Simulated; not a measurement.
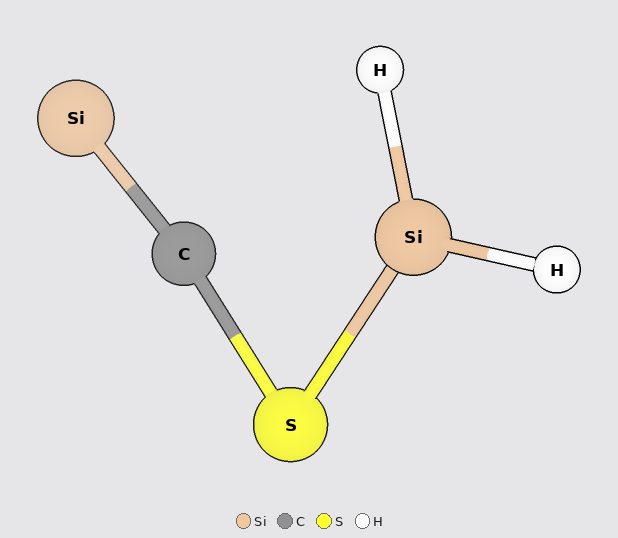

The picture shows the input geometry.

Input file:

```yaml
crystal:
  periodic: [false, false, false]
  atoms:
    - {symbol: Si, position_ang: [-0.630313, 0.751546, -0.213684]}
    - {symbol: Si, position_ang: [1.629714, -1.577130, 1.268622]}
    - {symbol: C, position_ang: [0.843456, -1.153120, -0.003236]}
    - {symbol: S, position_ang: [0.042178, -0.855518, -1.564235]}
    - {symbol: H, position_ang: [-1.578529, 1.801514, -0.695666]}
    - {symbol: H, position_ang: [-0.306517, 1.032708, 1.208188]}
basis:
  gaussian: {orbitals: def2-SVP}
hamiltonian: {xc: pbe, dispersion: d4}
relax: {f_tol: 0.03, max_steps: 250}
```

It was started with:

```sh
dft run in.yaml --threads 2 --pin off --events-out ev --progress --plain --max-ram 4352MiB
```

What the program printed (its end):

```
871 factors; their error is unknown
mean field -27633.17698897 eV, -1015.5005239044 hartree, gradient 2.6e-5 eV, S^2 0.000000; 3 other end points of the search recorded, 0 dependent functions left out
the calculation of the forces begins
reference -27633.17702162 eV, -1015.5005251045 hartree; 26, 26 occupied and 52, 52 virtual orbitals, 871 factors
Total energy: -27633.38290661 eV, -1015.5080912384 hartree
Atom 0 at    -1.156662     0.892822    -0.102513 Å, force     0.008770     0.012733     0.015519 eV/Å
Atom 1 at     2.150930    -2.240293     1.019270 Å, force     0.003292    -0.000288     0.005747 eV/Å
Atom 2 at     1.023133    -1.375792     0.082223 Å, force    -0.013595     0.005828    -0.020294 eV/Å
Atom 3 at     0.034072    -0.632047    -1.002513 Å, force     0.007985    -0.008584     0.001714 eV/Å
Atom 4 at    -1.497419     1.912420    -1.159037 Å, force     0.009617    -0.014446     0.012391 eV/Å
Atom 5 at    -0.554066     1.442890     1.162558 Å, force    -0.016069     0.004757    -0.015077 eV/Å
Dipole moment:    -0.307635     0.368365    -0.059060 e Å
```

Run time: the calculation behind this (6 atoms in its input) took 32 s (wall time) on 2 threads of Arm Neoverse N1. The host was shared, so the time is rough. The program was a development build.
